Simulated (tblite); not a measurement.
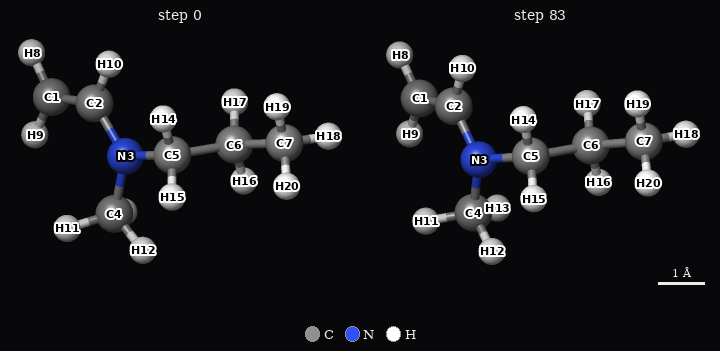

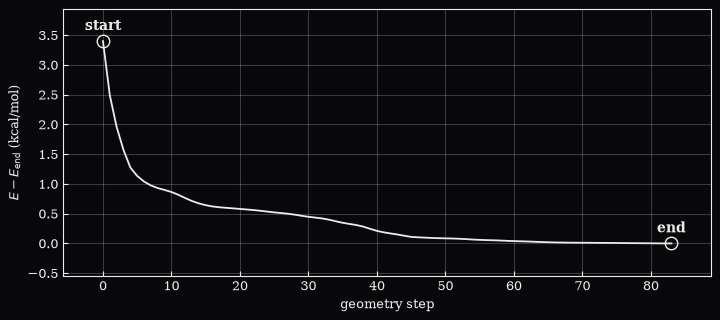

First and last geometry of a relaxation of C₆H₁₃N, with the history of the run. Style: ball-and-stick. Shown at a tilt.

Method: tblite, GFN2-xTB geometry optimisation, gas phase. 

### What do the curves and the structures tell?

It converged. The largest move after the best rigid fit is that of H9, 0.35 Å. By element the largest moves are H 0.35 Å, N 0.27 Å, C 0.18 Å. Near-neighbour distances that change, for instance: C2–N3 1.404 → 1.375 Å, N3–C5 1.461 → 1.443 Å, C7–H20 1.105 → 1.088 Å, C1–H8 1.088 → 1.074 Å. Among the angles between lasting bonds that change: N3–C5–C6 109.8° → 113.9°, C2–N3–C4 121.8° → 118.4°, N3–C4–H12 112.0° → 109.1°. The energy falls by 3.40 kcal/mol in 83 geometry steps.

```csv
step,"E − E(0), kcal/mol"
0,0.00
1,-0.91
2,-1.44
3,-1.83
4,-2.13
5,-2.27
6,-2.36
7,-2.43
8,-2.47
9,-2.50
10,-2.54
14,-2.73
18,-2.80
22,-2.84
25,-2.88
29,-2.94
33,-3.00
37,-3.09
41,-3.21
45,-3.29
48,-3.31
52,-3.32
56,-3.34
60,-3.36
64,-3.38
68,-3.39
71,-3.39
75,-3.39
79,-3.40
83,-3.40
```

Cost: the GFN2-xTB geometry optimisation behind this (20 atoms in its input) took 0.39 s of wall time on one thread of Arm Neoverse V2, with a peak memory of 0.18 GiB. The host was shared with other jobs, which can slow a run.
